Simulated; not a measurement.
# ZnSe: single-point calculation

The run: single-point calculation of ZnSe (slab, 4 atoms in the cell). Method and program: DFT PBE+D3(BJ), scalar-relativistic, plane waves, PAW, PAW set soft_1, no spin polarisation.

Figures and captions count atoms from 1; the log counts them from 0 in places.

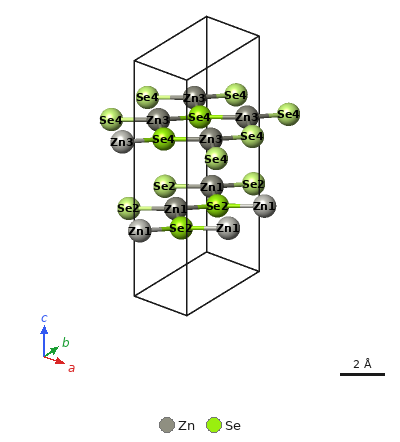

**Figure 1.** The structure as given in the input (ball-and-stick view of the 1 × 2 repeat of the cell, with the vacuum cut short, seen slightly off an axis; neighbours outside the cell are drawn fainter; atoms are numbered from 1 in the order of the input). Near neighbours in the crystal (not all of them lie inside the picture): Zn has 3 Se at 2.36 Å; Se has 3 Zn at 2.36 Å.

**The input**
```yaml
crystal:
  lattice:
    - [4.0653986878, 0.0, 0.0]
    - [-2.0326993439, 3.5207385402, 0.0]
    - [0.0, 0.0, 18.0124955891]
  atoms:
    - { symbol: Zn, position: [0.3333333333, 0.6666666667, 0.2640526834] }
    - { symbol: Se, position: [0.6666666667, 0.3333333333, 0.2498265705] }
    - { symbol: Zn, position: [0.0, 1.6666666667, 0.4809159034] }
    - { symbol: Se, position: [0.3333333333, 1.3333333333, 0.4666897906] }
basis:
  ecutwfc: 420
kpoints:
  mp_grid: { grid: [9, 9, 1] }
hamiltonian:
  xc: pbe
  pseudopotentials: { kind: paw, paw: { folder: soft_1 } }
  dispersion: d3bj
scf:
  occupations: { method: gaussian, width: 0.05 }
output:
  forces: true
  eigenvalues: true
efield:
  axis: 3
  dipole_correction: true
  ramp_width: 0.04
```

Run on 1 thread of Arm Neoverse N1, 98 GiB of memory available, shared host.

Launched with:
```bash
dft run input.yaml --threads 1 --pin off --max-ram 3072MiB --backend cpu --events-out ev --progress --plain --runs-dir out
```

**The program's output**
```
Engine: dft, aarch64-unknown-linux-gnu
Pseudopotentials: kind: paw
Pseudopotential: Zn, paw, valence charge 12, recommended cutoff 420 eV (normal), [file]
Pseudopotential: Se, paw, valence charge 16, recommended cutoff 420 eV (normal), [file]
Functional definition: PBE
  parameter kappa = 0.804
  parameter beta = 0.06672455060314922
  exchange = pbe_x(kappa = kappa, mu = beta*pi^2/3)
  correlation = pbe_c(beta = beta)
Crystal: 4 atoms, lattice volume = 257.817 Å³
Basis set: ecut = 420 eV, 5017 PW (Γ), exchange–correlation on 60×60×250 points (8 copies of the dense FFT grid, shifted against one another)
Bands: 34, of which v1, the nominal top of the filled ones, is band 28 counted from 1 (27 counted from 0)
Symmetry: 1 space group operations
Space group: P1 (ITA 1), of the structure as read, at distance tolerance 6.4e-5 Å
k-points: 41 of 81 (time reversal used)
Non-local potential: Zn, projectors of the file, l = 0: 2, l = 1: 2, l = 2: 3, l = 3: 1
Non-local potential: Se, projectors of the file, l = 0: 2, l = 1: 2, l = 2: 3, l = 3: 1
PAW form: soft (Blöchl's): semilocal exchange-correlation on the pseudo side does not see the compensation charge
PAW one-centre angular grid: Zn, 590 points (default); XC on 64 Gauss nodes
PAW one-centre angular grid: Se, 590 points (default); XC on 64 Gauss nodes
Initial density: superposition of atomic densities (neutral atoms: chi_scale 0, normalization atom)
Initial wavefunctions: pseudopotential atomic-orbital guess
Functional: x = pbe(κ = 0.804, μ = 0.2195149727645171), c = pbe(β = 0.06672455060314922)
SCF iter   1: F=—  HF=-17579.773805 eV  |F-HF|=—  |Δ(HF+E_count)|=         —  Δρ=2.51e-2  dr2=2.90e0  ethr=3.10e-3  p=-0.000 e·Å  D=-9.62e-6 V/Å  ΔV_dip=0.00 eV  dr2_dipole=7.05e-2  V_vac-E_F(+/−)=5.47/5.47 eV  ⟨swp⟩=8.6  Hψ=7107  notcnv=0
efield: sawtooth ramp at fractional position 0.8454 (placed from the atoms, in the widest stretch of the axis that holds none; the zero of the levels goes with the place), width 0.0400; the density the first Hamiltonian is built on has a dipole p = -0.000 e·Å; the dipole correction subtracts the counter field D = -9.62e-6 V/Å, which shifts the + side's vacuum level by +0.00 eV against the − side's; the planar-averaged density in the ramp window peaks in size at 1.6e-5 e/Å³
preconditioner: auto → Resta (q_TF=auto, 2.115 Å⁻¹)  ε∞=2.9  [insulator: Δε(μ)=1.988 eV  Ē_g=10.068 eV  σ=0.050 eV  W_gap=1.00  n_scr=54 (ndim 8)  ℏωp=13.9 eV  f_vac=0.572  D(μ)=0.00/eV (n_scr^D=0)  ε∞_Penn≈2.9  vacuum switching on, ρ_ref=7.4e-3 e/Å³]
SCF iter   2: F=—  HF=-17578.971315 eV  |F-HF|=—  |Δ(HF+E_count)|=   8.02e-1  Δρ=1.41e-2  dr2=3.35e-1  ethr=3.10e-3  p=0.086 e·Å  D=6.07e-2 V/Å  ΔV_dip=-1.09 eV  dr2_dipole=2.02e-5  V_vac-E_F(+/−)=4.65/5.74 eV  ⟨swp⟩=3.0  Hψ=2720  notcnv=0  defer=74
SCF iter   3: F=—  HF=-17578.885248 eV  |F-HF|=—  |Δ(HF+E_count)|=   8.61e-2  Δρ=5.54e-3  dr2=9.02e-2  ethr=5.98e-4  p=0.089 e·Å  D=6.24e-2 V/Å  ΔV_dip=-1.12 eV  dr2_dipole=3.48e-6  V_vac-E_F(+/−)=4.47/5.60 eV  ⟨swp⟩=2.0  Hψ=2550  notcnv=0  defer=74
SCF iter   4: F=—  HF=-17578.871821 eV  |F-HF|=—  |Δ(HF+E_count)|=   1.34e-2  Δρ=3.06e-3  dr2=1.31e-2  ethr=1.61e-4  p=0.088 e·Å  D=6.15e-2 V/Å  ΔV_dip=-1.11 eV  dr2_dipole=7.89e-9  V_vac-E_F(+/−)=4.46/5.57 eV  ⟨swp⟩=2.5  Hψ=2169  notcnv=0  defer=74
SCF iter   5: F=—  HF=-17578.874100 eV  |F-HF|=—  |Δ(HF+E_count)|=   2.28e-3  Δρ=5.94e-4  dr2=8.67e-4  ethr=2.34e-5  p=0.089 e·Å  D=6.28e-2 V/Å  ΔV_dip=-1.13 eV  dr2_dipole=9.26e-6  V_vac-E_F(+/−)=4.42/5.55 eV  ⟨swp⟩=2.0  Hψ=2273  notcnv=0  defer=74
SCF iter   6: F=—  HF=-17578.874218 eV  |F-HF|=—  |Δ(HF+E_count)|=   1.19e-4  Δρ=1.40e-4  dr2=6.23e-5  ethr=1.55e-6  p=0.089 e·Å  D=6.25e-2 V/Å  ΔV_dip=-1.12 eV  dr2_dipole=8.92e-8  V_vac-E_F(+/−)=4.42/5.54 eV  ⟨swp⟩=2.0  Hψ=2468  notcnv=0  defer=74
SCF iter   7: F=—  HF=-17578.874263 eV  |F-HF|=—  |Δ(HF+E_count)|=   4.45e-5  Δρ=7.76e-5  dr2=9.27e-6  ethr=1.11e-7  p=0.089 e·Å  D=6.25e-2 V/Å  ΔV_dip=-1.13 eV  dr2_dipole=3.76e-7  V_vac-E_F(+/−)=4.41/5.54 eV  ⟨swp⟩=2.0  Hψ=2263  notcnv=0  defer=74
SCF iter   8: F=—  HF=-17578.874273 eV  |F-HF|=—  |Δ(HF+E_count)|=   9.74e-6  Δρ=4.25e-5  dr2=2.83e-6  ethr=1.66e-8  p=0.089 e·Å  D=6.27e-2 V/Å  ΔV_dip=-1.13 eV  dr2_dipole=6.65e-8  V_vac-E_F(+/−)=4.41/5.54 eV  ⟨swp⟩=2.0  Hψ=2265  notcnv=0  defer=74
SCF iter   9: F=—  HF=-17578.874273 eV  |F-HF|=—  |Δ(HF+E_count)|=   4.07e-7  Δρ=2.90e-5  dr2=1.13e-6  ethr=5.05e-9  p=0.089 e·Å  D=6.27e-2 V/Å  ΔV_dip=-1.13 eV  dr2_dipole=7.65e-9  V_vac-E_F(+/−)=4.41/5.54 eV  ⟨swp⟩=2.0  Hψ=1977  notcnv=0  defer=74
SCF iter  10: F=-17578.874273 eV  HF=-17578.874273 eV  |F-HF|=2.79e-8  |Δ(HF+E_count)|=   4.66e-7  Δρ=3.23e-6  dr2=2.58e-8  ethr=1.79e-10  p=0.089 e·Å  D=6.27e-2 V/Å  ΔV_dip=-1.13 eV  dr2_dipole=6.45e-10  V_vac-E_F(+/−)=4.41/5.54 eV  ⟨swp⟩=11.7  Hψ=7555  notcnv=0
SCF 1 converged in 10 iterations: F = -17578.874273 eV  dr2 = 2.58e-8
  greatest PAW one-centre occupation: 1.000 electrons in one spin orbital (limit 2), on the Se atom at site 3 (counted from 0), in its partial waves of l = 2
```

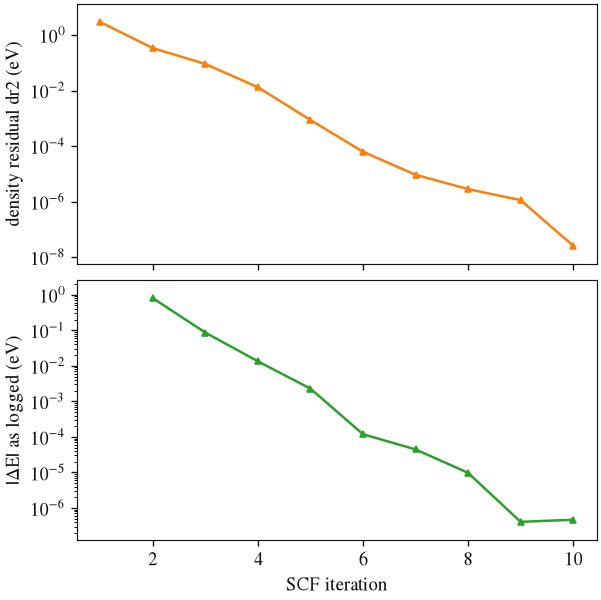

**Figure 2.** Convergence of the self-consistent field: density residual dr2 and size of the energy change against the SCF iteration. The residual falls at every step.

```
SCF converged after 10 iterations
Free energy (F): -17578.874273 eV
Harris-Foulkes:  -17578.874273 eV  (|F-HF|=2.79e-8)
Internal energy: -17578.874273 eV  (E = F + TS)
E sigma→0 (E₀):  -17578.874273 eV
Fermi energy:    -0.761113 eV
Dipole field:    D = 0.062699 V/Å  (p = 0.089333 e·Å, saw-weighted, corrected)
Work function:   Φ+ = 4.4103 eV   Φ− = 5.5397 eV
Levels:          The Fermi level and band energies are counted from a zero that moves with the ramp; work functions are not
--- Per-component energies (eV) ---
  E_band       = -1207.531313
  E_kinetic    = 514.689292
  E_local      = -33095.512505  (includes V_loc(G=0)·N_el)
  E_nonlocal   = 931.310086
  E_hartree    = 15969.470764
  E_xc         = -325.509341
  E_vxc        = -280.514274  (∫ρ·V_xc dr)
  E_paw        = -8055.799936  (= ΣΔE_a)
  E_vpaw       = -1216.514878  (= ΣTr[D̂ρ^β])
  E_aug_tail   = -0.001283  (compensation charges beyond the density's cutoff)
  E_efield     = 0.002801  (sawtooth field / dipole correction)
  E_vefield    = 0.069867  (∫n·V_field dr)
  E_ewald      = 6483.237918
  E_disp       = -0.762068  (pairwise vdW)
  E_smearing   = -0.000000  (= −TS)
  E_closure    = -0.000000  (closes the sum)
  Σ components = -17578.874273   (vs F -17578.874273, Δ=0.00e0)
--- Forces (eV/Å), atoms counted from 1 ---
  atom   1  Zn     0.00489772    -0.01824714     0.08511937
  atom   2  Se     0.07119644     0.00341610    -0.01893828
  atom   3  Zn     0.00024933    -0.01856441    -0.05085219
  atom   4  Se    -0.07634334     0.03339343    -0.01534168
  max |Σ_I F_I| component: 1.28e-5 eV/Å
--- Band table (eV; the first three rows and the last of 41) ---
  k-point 0: bands = ["-48.2704", "-48.2704", "-48.1739", "-48.1728", "-48.1472", "-47.6671", "-47.6670", "-47.5666", "-47.5654", "-47.5385", "-14.2484", "-13.6383", "-8.3292", "-8.3276", "-7.8879", "-7.8866", "-7.8234", "-7.7391", "-7.7387", "-7.2990", "-7.2985", "-7.2316", "-3.8221", "-2.6189", "-2.0120", "-2.0022", "-1.4087", "-1.4046", "-0.1202", "0.5955", "3.0067", "4.2493", "4.6127", "4.6393"]
  k-point 1: bands = ["-48.2705", "-48.2704", "-48.1740", "-48.1728", "-48.1472", "-47.6671", "-47.6670", "-47.5666", "-47.5654", "-47.5385", "-14.1861", "-13.5764", "-8.3269", "-8.3016", "-7.9020", "-7.8883", "-7.8146", "-7.7369", "-7.7125", "-7.3132", "-7.2999", "-7.2233", "-3.7164", "-3.0069", "-2.4278", "-2.2764", "-2.1912", "-1.6028", "0.6916", "1.3982", "3.1257", "4.2789", "4.4232", "4.7364"]
  k-point 2: bands = ["-48.2705", "-48.2703", "-48.1740", "-48.1728", "-48.1471", "-47.6672", "-47.6670", "-47.5666", "-47.5654", "-47.5384", "-14.0205", "-13.4116", "-8.3070", "-8.2323", "-7.9337", "-7.8907", "-7.7955", "-7.7168", "-7.6432", "-7.3446", "-7.3022", "-7.2049", "-4.3175", "-3.7598", "-3.2496", "-2.6496", "-2.1652", "-2.0411", "1.5305", "2.2037", "3.2044", "3.9080", "4.5281", "4.7489"]
  k-point 40: bands = ["-48.2706", "-48.2703", "-48.1740", "-48.1729", "-48.1470", "-47.6673", "-47.6669", "-47.5666", "-47.5654", "-47.5383", "-13.7075", "-13.1019", "-8.2029", "-8.0901", "-7.9733", "-7.8957", "-7.7386", "-7.6132", "-7.5000", "-7.3845", "-7.3079", "-7.1497", "-5.8596", "-5.2680", "-3.6354", "-3.0346", "-2.5364", "-1.6726", "1.9910", "2.4537", "2.8532", "3.6584", "5.0365", "5.8630"]
```

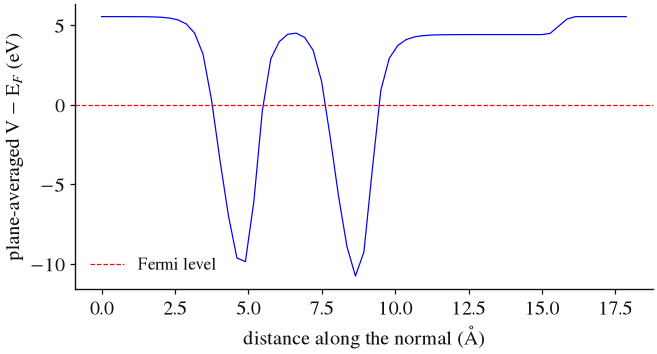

**Figure 3.** Plane average of the electrostatic potential energy of an electron across the cell, from the Fermi level. The vacuum level lies 4.41 eV above the Fermi level on the upper side and 5.54 eV on the lower.

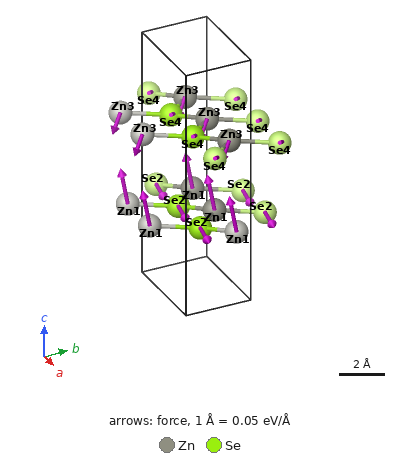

**Figure 4.** Forces on the atoms as pink arrows (ball-and-stick view of the 2 × 1 repeat of the cell, with the vacuum cut short, seen slightly off an axis; neighbours outside the cell are drawn fainter; atoms are numbered from 1 in the order of the input). The largest act on Zn1 (0.09 eV/Å); Se4 (0.08 eV/Å); Se2 (0.07 eV/Å); Zn3 (0.05 eV/Å). The geometry is not a stationary point of this energy.

**Summary**

| quantity | value |
| --- | --- |
| outcome | converged |
| electrons treated | 56 |
| free energy | −17578.8743 eV |
| work function, top face | 4.41 eV |
| work function, bottom face | 5.54 eV |
| Fermi energy | −0.761 eV |
| gap on the k-point mesh | 1.28 eV |
| work function (upper face) | 4.41 eV |
| largest force (length of the vector) | 0.087 eV/Å |
| wall time | 76 s |
| peak memory | 0.56 GiB |
